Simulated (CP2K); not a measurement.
Consider methylcyclopropane at its PBE geometry (Å).

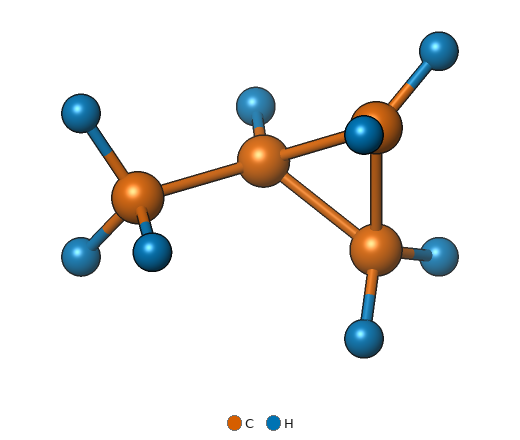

The molecule (carbon orange, hydrogen blue).

```xyz
12

C     1.4759    0.1222    0.1079
C     0.1245   -0.1929   -0.4924
C    -0.9979   -0.7201    0.3733
C    -1.0717    0.6828   -0.1953
H     2.1055   -0.7773    0.1737
H     1.3686    0.5278    1.1247
H     2.0181    0.8680   -0.4920
H     0.1603   -0.6004   -1.5042
H    -1.6613   -1.4794   -0.0384
H    -0.8049   -0.8230    1.4409
H    -1.7874    0.8778   -0.9927
H    -0.9297    1.5145    0.4944
```

Method: CP2K XAS_TDP, all-electron GAPW, PBEh(45%), aug-cc-pVDZ, TDA, GW2X-corrected core level, no relativity.

Q: Where do the C K-edge lines lie, and how strong are they?

Leading lines: C1 290.01 eV, C2 291.06 eV and C3 290.12 eV. The leading line of an atom is its first one with 35 % of the strongest within 2.5 eV of its lowest line over the strength cut. Core ionisation energies at this level: C2 291.71, C3 291.61 and C1 291.92 eV.

The first six lines of each atom computed with a strength over 0.0015:

```
                               atom  energy (eV)  states  strength, one atom  above the computed threshold
           C1 (bonded to C and 3 H)       290.01       1              0.0064                              
                                          290.60       1              0.0161                              
                                          290.74       1              0.0175                              
                                          291.57       1              0.0041                              
                                          291.61       1              0.0051                              
                                          291.73       1              0.0056                              
           C2 (bonded to 3 C and H)       289.86       1              0.0110                              
                                          290.81       1              0.0042                              
                                          290.82       1              0.0032                              
                                          291.06       1              0.0321                              
                                          291.76       1              0.0027                           yes
                                          291.85       1              0.0021                           yes
C3 (bonded to 2 C and 2 H), 2 alike       289.81       1              0.0060                              
                                          290.12       1              0.0144                              
                                          290.56       1              0.0072                              
                                          291.15       1              0.0210                              
                                          291.39       1              0.0105                              
                                          291.59       1              0.0030
```

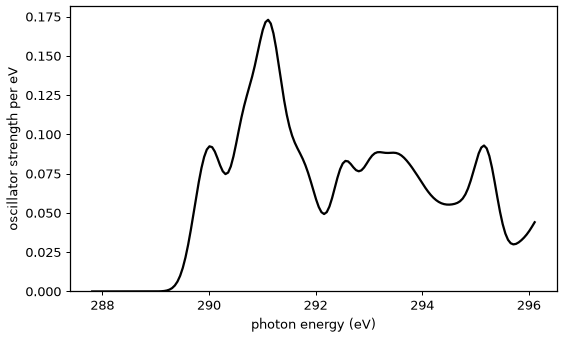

All atoms added, broadened by 0.5 eV.

Lines are vertical, at one geometry, with no vibrational structure. GW2X ionisation energies and lines can be off by 1 to 2 eV either way, and a good line position may hide errors that cancel. These values hold no scalar relativity, about 0.1 eV for C 1s. Rydberg lines, and the discretised continuum above threshold, depend on the basis and the box.

Cost of the run (CP2K, core-level spectrum, PBEh(45%), all-electron, C4H8, 12 atoms, basis aug-cc-pVDZ): 36 s of wall time on 2 threads of AMD EPYC 7B13 (Zen 3), shared host.

[Banner, clock and machine lines of the logs are left out without a mark of their own.]

[Logs are printed without paths, hosts, clocks, repeated set-up lines and the standing remarks that a program may print on its own settings, such as how far it seeks lower states.]

[Hosts, paths, dates, database ids (printed as entryN), source tags and the programs' standing remarks are cut or masked in the printed files.]
